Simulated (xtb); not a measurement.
# GFN0-xTB run of CHF2N (SMILES N=C(F)F)

What is the energy change on altering one bond length of CHF2N at GFN0-xTB? 

The results are computed with xtb 6.7.1 later snapshot.

3 further runs of the same task are left out: 3 set aside as unsound or not needed.

### 1 The system as given

CHF2N has 5 atoms, charge 0, and is taken as a singlet. As SMILES, `N=C(F)F`. The shape was relaxed beforehand at GFN2-xTB.

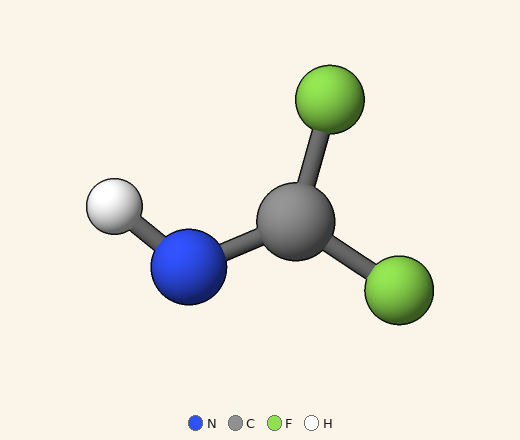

Viewed from a chosen angle; nitrogen blue, carbon grey, fluorine green, hydrogen white.

### 2 Energy and gradient at GFN0-xTB

The input, input.xyz:

```xyz
5
start
N      0.10728500     0.94370600     0.07625100
C      0.10523200    -0.27969600     0.14738400
F      0.71716300    -0.94743800     1.08817600
F     -0.48407800    -1.16345900    -0.66571900
H     -0.39570200     1.37328700    -0.68749200
```

The run is started by

```
xtb -c 0 --gfn 0 --grad -- input.xyz | tee xtb.out
```

The program printed, cut to the lines that bear on the results:

```text
* xtb version 6.7.1
[...]
          :  # basis functions                  18          :
[...]
          :  # electrons                        24          :
[...]
 Zeroth order Hamiltonian       ...        0 min,  0.000 sec ( 22.737%)
[...]
         ::                     SUMMARY                     ::
         :::::::::::::::::::::::::::::::::::::::::::::::::::::
         :: total energy             -13.332696627337 Eh    ::
         :: gradient norm              0.076539024200 Eh/a0 ::
         :: HOMO-LUMO gap              5.340775447547 eV    ::
         ::.................................................::
         :: H0 energy                -13.299739064428 Eh    ::
         :: repulsion energy           0.110056471654 Eh    ::
         :: electrostat energy        -0.107333027854 Eh    ::
         :: -> Gsolv                   0.000000000000 Eh    ::
         ::    -> Gsasa                0.000000000000 Eh    ::
         ::    -> Gshift               0.000000000000 Eh    ::
         :: dispersion energy         -0.000690465388 Eh    ::
         :: short-range corr.         -0.034990541320 Eh    ::
         :: add. restraining           0.000000000000 Eh    ::
         :: total charge              -0.000000000000 e     ::
         :::::::::::::::::::::::::::::::::::::::::::::::::::::
[...]
        12        2.0000           -0.4346371             -11.8271 (HOMO)
        13                         -0.2383672              -6.4863 (LUMO)
[...]
     #   Z          covCN         q      C6AA      α(0)
     1   7          1.777    -0.934    51.747    10.691
     2   6          2.479     0.945    14.422     6.182
     3   9          0.793    -0.226    11.558     3.916
     4   9          0.789    -0.249    11.803     3.957
     5   1          0.860     0.464     0.379     0.964
[...]
     #   Z sym  total        # sym  WBO       # sym  WBO       # sym  WBO
 ---------------------------------------------------------------------------
     1   7      2.886 --     2      1.715     5      0.962     4      0.113
     2   6      3.752 --     1      1.715     3      1.052     4      0.980
     3   9      1.214 --     2      1.052
     4   9      1.151 --     2      0.980     1      0.113
     5   1      0.989 --     1      0.962
 ---------------------------------------------------------------------------
[...]
          | TOTAL ENERGY              -13.332696627337 Eh   |
          | GRADIENT NORM               0.076539024200 Eh/α |
          | HOMO-LUMO GAP               5.340775447547 eV   |
           -------------------------------------------------
[...]
```

Standard error:

```text
normal termination of xtb
```

Run time: 0.017 s. Hardware: 1 thread of Arm Neoverse V2, shared host.

### 3 The distorted shape, same level

The input, xcontrol:

```
$chrg 0
$spin 0
$end
```

The input, coord:

```
$coord
      0.297786822171      1.702168917031      0.288415670319  n
      0.293907214437     -0.609725803289      0.422837558742  c
      1.450289211605     -1.871575305199      2.200676778981  f
     -0.819727288066     -2.279795832367     -1.113704422370  f
     -0.747768406967      2.595136320509     -1.299171592871  h
$end
```

The run is started by

```
xtb --gfn 0 --wbo -I xcontrol --grad -- coord > coord.out 2> xtb.err
```

The program printed, cut to the lines that bear on the results:

```text
* xtb version 6.7.1
[...]
          :  # basis functions                  18          :
[...]
          :  # electrons                        24          :
[...]
 Zeroth order Hamiltonian       ...        0 min,  0.000 sec ( 24.548%)
[...]
         ::                     SUMMARY                     ::
         :::::::::::::::::::::::::::::::::::::::::::::::::::::
         :: total energy             -13.326221959154 Eh    ::
         :: gradient norm              0.117956642922 Eh/a0 ::
         :: HOMO-LUMO gap              5.343352993260 eV    ::
         ::.................................................::
         :: H0 energy                -13.284695510167 Eh    ::
         :: repulsion energy           0.098061817819 Eh    ::
         :: electrostat energy        -0.103868790019 Eh    ::
         :: -> Gsolv                   0.000000000000 Eh    ::
         ::    -> Gsasa                0.000000000000 Eh    ::
         ::    -> Gshift               0.000000000000 Eh    ::
         :: dispersion energy         -0.000690166720 Eh    ::
         :: short-range corr.         -0.035029310067 Eh    ::
         :: add. restraining           0.000000000000 Eh    ::
         :: total charge              -0.000000000000 e     ::
         :::::::::::::::::::::::::::::::::::::::::::::::::::::
[...]
        12        2.0000           -0.4346163             -11.8265 (HOMO)
        13                         -0.2382516              -6.4832 (LUMO)
[...]
     #   Z          covCN         q      C6AA      α(0)
     1   7          1.760    -0.878    48.959    10.396
     2   6          2.479     0.936    14.515     6.202
     3   9          0.793    -0.229    11.589     3.921
     4   9          0.789    -0.250    11.817     3.960
     5   1          0.844     0.422     0.443     1.043
[...]
          | TOTAL ENERGY              -13.326221959154 Eh   |
          | GRADIENT NORM               0.117956642922 Eh/α |
          | HOMO-LUMO GAP               5.343352993260 eV   |
           -------------------------------------------------
[...]
```

Standard error:

```text
normal termination of xtb
```

Wall time 0.017 s (1 thread of Arm Neoverse V2, shared host).

### 4 What came out

Level: GFN0-xTB.

| quantity | value |
| --- | --- |
| first shape: total energy | -13.33270 Eh |
| first shape: dipole moment | 1.70 D |
| first shape: HOMO energy | -11.83 eV |
| first shape: LUMO energy | -6.49 eV |
| first shape: HOMO–LUMO gap | 5.34 eV |
| first shape: dispersion energy | -1.81 kJ/mol |
| first shape: largest force on an atom | 3.135 eV/Å |
| first shape: mean polarisability (D4 model) | 25.7 bohr³ |
| distorted shape: total energy | -13.32622 Eh |
| distorted shape: dipole moment | 1.73 D |
| distorted shape: HOMO energy | -11.83 eV |
| distorted shape: LUMO energy | -6.48 eV |
| distorted shape: HOMO–LUMO gap | 5.34 eV |
| distorted shape: dispersion energy | -1.81 kJ/mol |
| distorted shape: largest force on an atom | 3.803 eV/Å |
| distorted shape: mean polarisability (D4 model) | 25.5 bohr³ |
| energy change with the N1–H5 bond stretched from 1.010 to 1.111 Å | 0.176 eV |

**Reading.** With the N1–H5 bond stretched from 1.010 to 1.111 Å the energy rises by 0.18 eV (17.0 kJ/mol). The first shape isn't relaxed at this level, so the change isn't measured from a minimum. The largest force (first shape) is 3.14 eV/Å: the shape isn't a stationary point for this species at this level.
